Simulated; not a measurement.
# MgB₂/PtO₂/MgB₂, plane by plane

A film of PtO₂ between MgB₂ on both sides, with empty space beyond the electrodes. The atoms were relaxed with PBE with D3(BJ) dispersion.

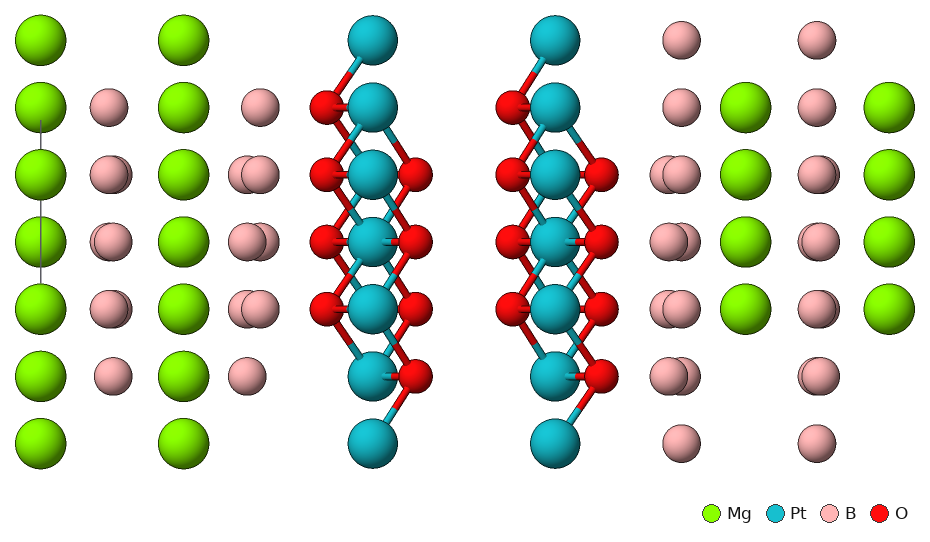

Left to right the picture shows four planes of MgB₂, six planes that each hold Pt or O, and four planes of MgB₂. From its first to its last plane the PtO₂ film measures 6.37 Å. On both sides the electrode's nearest plane stands 1.70 Å away. To share one net in the plane, the materials are stretched (+) or compressed (−) along the interface: MgB₂ by +1.6 %.

```
plane  atoms  distance to the next (Å)
    1   1 Mg                      1.63
    2    2 B                      1.68
    3   1 Mg                      1.63
    4    2 B                      1.70
    5    1 O                      1.07
    6   1 Pt                      0.99
    7    1 O                      2.26
    8    1 O                      0.99
    9   1 Pt                      1.07
   10    1 O                      1.71
   11    2 B                      1.63
   12   1 Mg                      1.70
   13    2 B                      1.64
   14   1 Mg
```

Measured cost: 78 s on 4 threads of Arm Neoverse V1, shared host (relaxation of atoms, PBE+D3(BJ), Mg2B4PtO2, 18 atoms, k-mesh 8×8×1, cutoff 420 eV).
